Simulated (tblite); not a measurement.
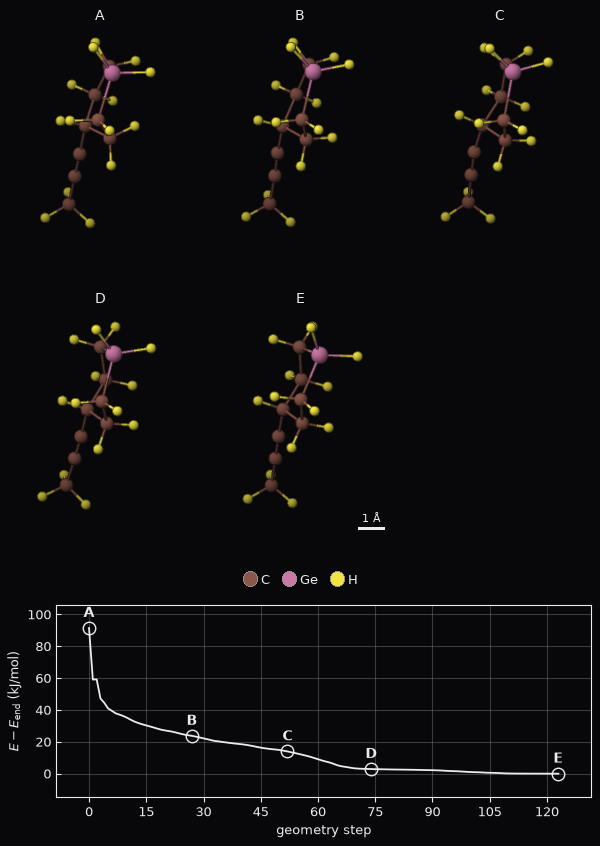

Frames of a relaxation of C$_{8}$H$_{14}$Ge, marked on the history of the run. Style: ball-and-stick. Shown from a free direction.

The calculation used GFN2-xTB geometry optimisation, gas phase in tblite. 

> What happens along the run?

An H atom moves most after the best rigid fit: 1.14 Å. Largest moves by element: H 1.14 Å, C 0.39 Å, Ge 0.31 Å. Near-neighbour distances that change, for instance: C–C 1.461 → 1.537 Å, C–Ge 1.914 → 1.975 Å, Ge–H 1.565 → 1.507 Å, C–C 1.493 → 1.448 Å. Bond angles that change, for instance: C–C–C 103.9° → 112.9°, C–C–Ge 102.0° → 109.4°, Ge–C–C 116.7° → 109.4°. After 123 geometry steps the energy has fallen by 91.5 kJ/mol. The run took 1 s on 1 thread of Arm Neoverse V2, with other jobs on the host. From step 0 to 27: an H atom moves most (0.48 Å), energy −67.7 kJ/mol. From step 27 to 52: an H atom moves most (0.53 Å), energy −9.76 kJ/mol. From step 52 to 74: an H atom moves most (0.57 Å), energy −11.1 kJ/mol. From step 74 to 123: an H atom moves most (0.58 Å), energy −2.89 kJ/mol.

| step | E − E(0), kJ/mol |
| --- | --- |
| 0 | 0.00 |
| 1 | -32.35 |
| 2 | -32.24 |
| 3 | -44.23 |
| 4 | -46.99 |
| 5 | -50.51 |
| 6 | -52.03 |
| 7 | -53.60 |
| 8 | -54.41 |
| 9 | -55.29 |
| 10 | -56.39 |
| 16 | -61.84 |
| 22 | -65.18 |
| 28 | -68.21 |
| 34 | -71.21 |
| 40 | -73.00 |
| 46 | -75.50 |
| 52 | -77.50 |
| 58 | -80.88 |
| 64 | -85.22 |
| 69 | -87.94 |
| 75 | -88.64 |
| 81 | -88.90 |
| 87 | -89.14 |
| 93 | -89.59 |
| 99 | -90.31 |
| 105 | -90.91 |
| 111 | -91.38 |
| 117 | -91.46 |
| 123 | -91.48 |
